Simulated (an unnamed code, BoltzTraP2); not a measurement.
Consider CdGeS2 (invented, alpha-NaFeO2 type), space group R-3m.

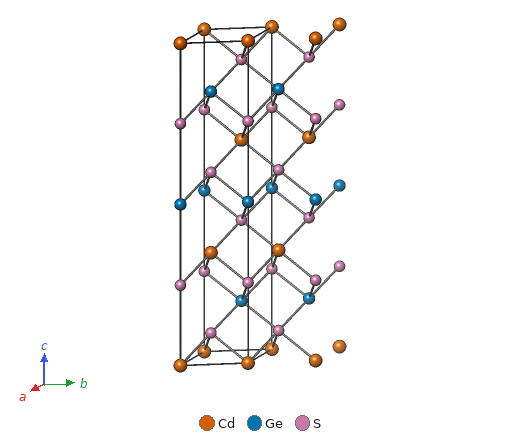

The structure (cadmium orange, germanium blue, sulfur pink). Bonds to atoms that aren't drawn are left out. 1×2×1 conventional cells are drawn. Some periodic images of atoms are drawn too.

```
Cd Ge S
1.0
     1.94895    1.12523    6.25401
    -1.94895    1.12523    6.25401
     0.00000   -2.25045    6.25401
Cd Ge S
1 1 2
Direct
  0.00000 0.00000 0.00000
  0.50000 0.50000 0.50000
  0.24929 0.24929 0.24929
  0.75071 0.75071 0.75071
```

Method: DFT PBE, scalar-relativistic, plane waves, PAW (unnamed code). Run with cutoff 420 eV, 12×12×12 k-mesh, Gaussian occupations, smearing width 0.01 eV, band mesh 18×18×18. Semilocal functionals usually give gaps that are too small, and light masses that are too light along with them. Spin–orbit coupling is left out, which can shift and split bands of the heavier elements. The structure was built on a prototype and is not known to exist; its stability against other structures was not tested.

Predict the electronic bands.

The 46 valence electrons fill 23 bands exactly, which allows a gap. On this path the gap is indirect, 0.54 eV, with the valence top between Γ and S0 and the conduction bottom between T and H2. The least direct gap is 1.36 eV.

The electronic bands at the labelled points (eV, zero at the Fermi level of the run; v1 is the highest filled band, c1 the lowest empty one):

```csv
point,v4,v3,v2,v1,c1,c2,c3,c4
Γ,-2.16,-1.99,-1.68,-1.68,1.05,2.12,2.12,3.33
T,-2.04,-1.90,-1.90,-0.56,0.80,2.71,2.71,4.41
H2,-4.29,-2.84,-2.81,-1.01,0.77,3.36,3.83,4.64
jump to H0,-4.29,-2.84,-2.81,-1.01,0.77,3.36,3.83,4.64
L,-3.67,-3.02,-2.73,-1.73,0.29,3.77,3.79,4.45
Γ,-2.16,-1.99,-1.68,-1.68,1.05,2.12,2.12,3.33
S0,-4.05,-3.21,-2.61,-0.99,1.19,2.80,3.95,4.66
jump to S2,-4.05,-3.21,-2.61,-0.99,1.19,2.80,3.95,4.66
F,-3.65,-3.58,-1.61,-1.53,1.36,2.49,2.68,3.62
Γ,-2.16,-1.99,-1.68,-1.68,1.05,2.12,2.12,3.33
```

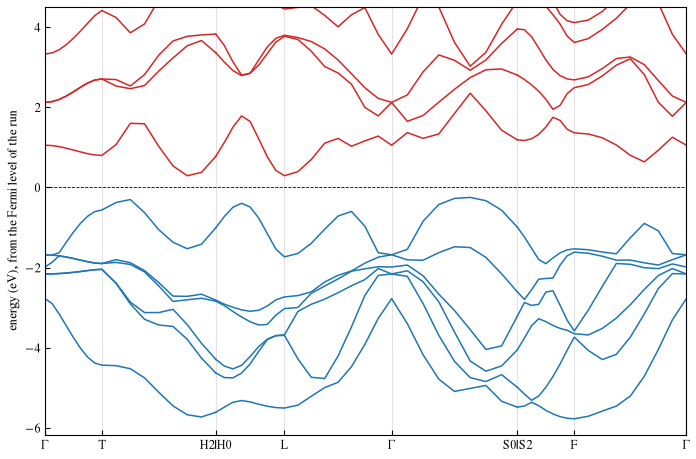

Electronic bands along the path; lines of filled and empty bands in two colours.

Measured cost of this study's runs, whether or not they are used above (CdGeS2, 4 atoms), all on 2 threads of AMD EPYC 9R45 (Zen 5), shared host:

| program | run | level | k-mesh | cutoff | dense mesh | runs | wall time |
| --- | --- | --- | --- | --- | --- | --- | --- |
| unnamed code | SCF | PBE | 6×6×6 | 420 eV | – | 1 | 0.65 s |
| unnamed code | cell relaxation | PBE | 12×12×12 | 420 eV | – | 2 | 12 to 17 s each |
| unnamed code | SCF, dense-mesh levels and bands, from a saved state | PBE | 12×12×12 | 420 eV | 18×18×18 | 1 | 9.9 s |
| unnamed code | SCF and states at listed k-points, from a saved state | PBE | 12×12×12 | 420 eV | – | 3 | 4.1 to 6.3 s each |
| BoltzTraP2 | BoltzTraP2 interpolation and integration | PBE | – | – | 18×18×18 | 1 | 4 s |
| unnamed code | relaxation of atoms and states at listed k-points | PBE | 9×9×9 | 420 eV | – | 6 | 5 to 11 s each |
| unnamed code | DFPT phonons | PBE | 12×12×12 | 420 eV | – | 1 | 7.9 min |
| unnamed code | SCF | PBE, spin-orbit | 12×12×12 | 420 eV | – | 1 | 23 s |
| unnamed code | SCF, dense-mesh levels and bands, from a saved state | PBE, spin-orbit | 12×12×12 | 420 eV | 18×18×18 | 1 | 1.8 min |
| unnamed code | SCF and states at listed k-points, from a saved state | PBE, spin-orbit | 12×12×12 | 420 eV | – | 3 | 30 to 58 s each |
| BoltzTraP2 | BoltzTraP2 interpolation and integration | PBE, spin-orbit | – | – | 18×18×18 | 1 | 5.8 s |
| unnamed code | SCF | RPBE | 12×12×12 | 420 eV | – | 1 | 4 s |
| unnamed code | SCF, dense-mesh levels and bands, from a saved state | RPBE | 12×12×12 | 420 eV | 18×18×18 | 1 | 9.8 s |
| unnamed code | SCF and states at listed k-points, from a saved state | RPBE | 12×12×12 | 420 eV | – | 3 | 4.1 to 6.2 s each |
| BoltzTraP2 | BoltzTraP2 interpolation and integration | RPBE | – | – | 18×18×18 | 1 | 3.3 s |

[Launcher and loader lines and one remark on files are left out of these logs.]

[Logs are printed without paths, hosts, clocks, repeated set-up lines and the standing remarks that a program may print on its own settings, such as how far it seeks lower states.]

[Hosts, paths, dates, database ids (printed as entryN), source tags and the programs' standing remarks are cut or masked in the printed files.]
